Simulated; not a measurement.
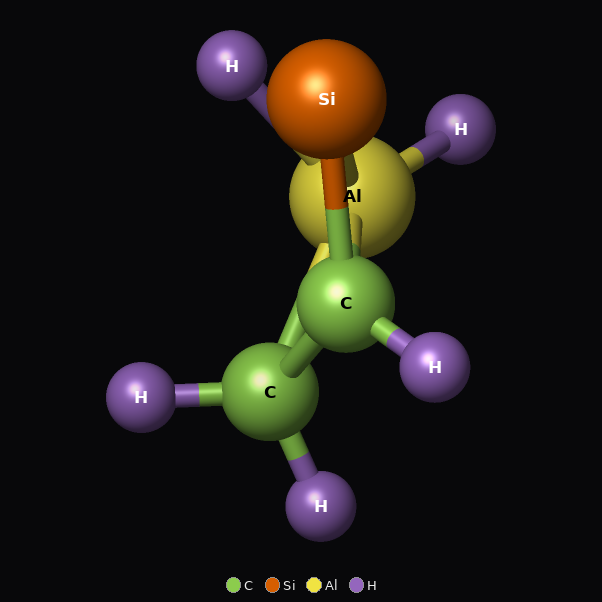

Ball-and-stick drawing of a structure. Every bond is drawn as one stick, whatever its order.

The computed structure is the end point of a PBE0-D4/def2-TZVP optimisation. No frequency run is at hand to confirm it as a minimum.

Describe the molecule.

It has 9 atoms: 2 carbon, 5 hydrogen, 1 aluminium and 1 silicon (C₂H₅AlSi). This geometry has C1 symmetry.

The parts below concern this one geometry. Atoms keep their numbers from picture to picture.

## Dipole moment

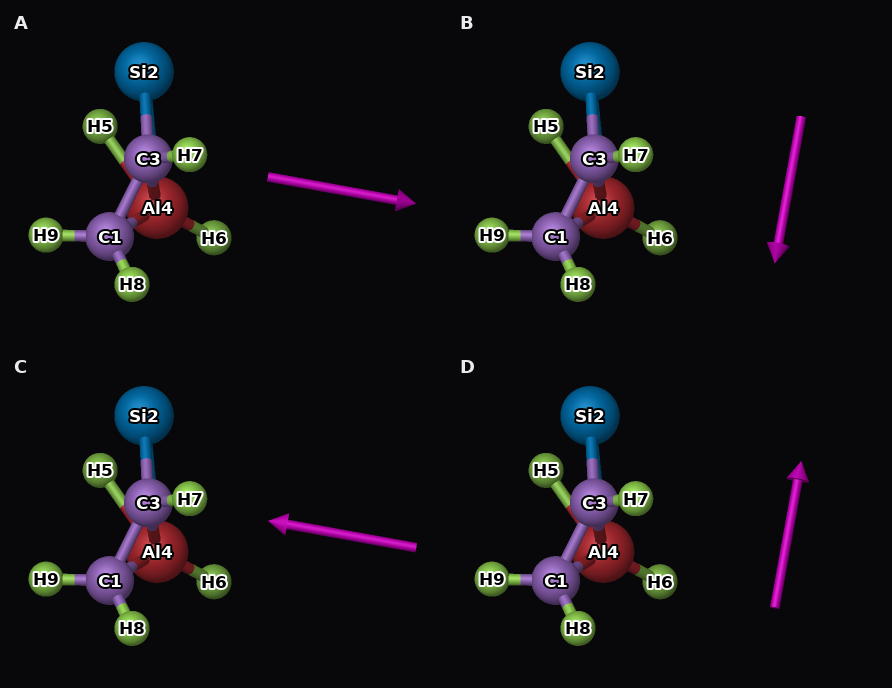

The same molecule four times, each with an arrow. No frequency run is at hand to confirm it as a minimum. Method: RKS PBE0-D4/def2-TZVP.

> Which arrow points along the dipole moment, from the negative to the positive end?

B. The dipole moment is 1.26 D; it points from the side of Si2 to the side of H8 (the outermost atoms at the two ends).

## Electronic properties

No frequency run is at hand to confirm it as a minimum. Level of theory: RHF-CCSD(T), frozen core/def2-TZVPP.

> Give the T1 diagnostic at this level.

0.014.

## Charges

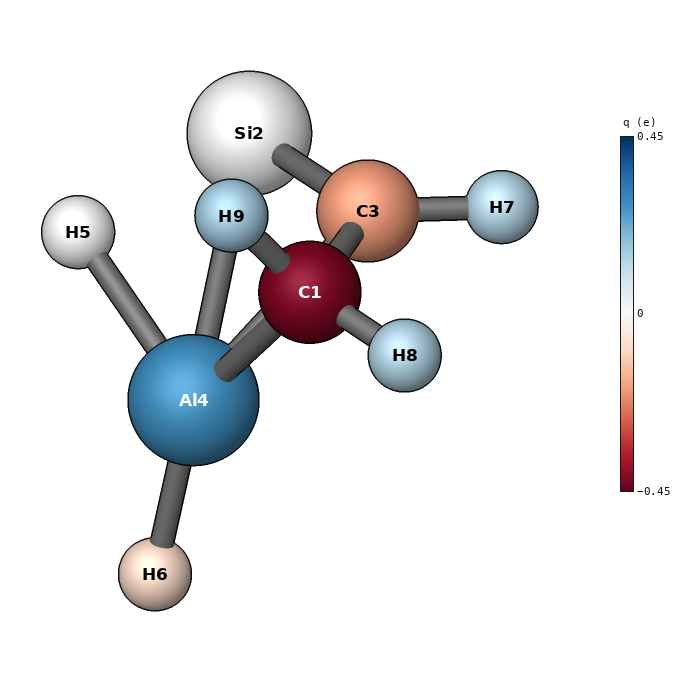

Atoms are coloured by their Mulliken charges. No frequency run is at hand to confirm it as a minimum. Properties computed with RKS PBE0-D4/def2-TZVP.

List the Mulliken charges.

```tsv
atom	value (e)
C1	−0.42
Si2	0.01
C3	−0.19
Al4	0.27
H5	0.00
H6	−0.08
H7	0.13
H8	0.13
H9	0.15
```

Mulliken values depend strongly on the basis set and can even reverse the polarity of a bond.

Wall time of the runs with 9 atoms in the input: PBE0-D4/def2-TZVP, 30 s; CCSD(T)/def2-TZVPP, 71 s. They ran on 2 threads of Arm Neoverse V2. Launch command: `dft run in.yaml --threads 2 --pin off --events-out ev --progress --plain --max-ram 4352MiB`. The times give a sense of scale, and aren't a controlled comparison. The hosts were shared, so the times are rough. The program was a development build.
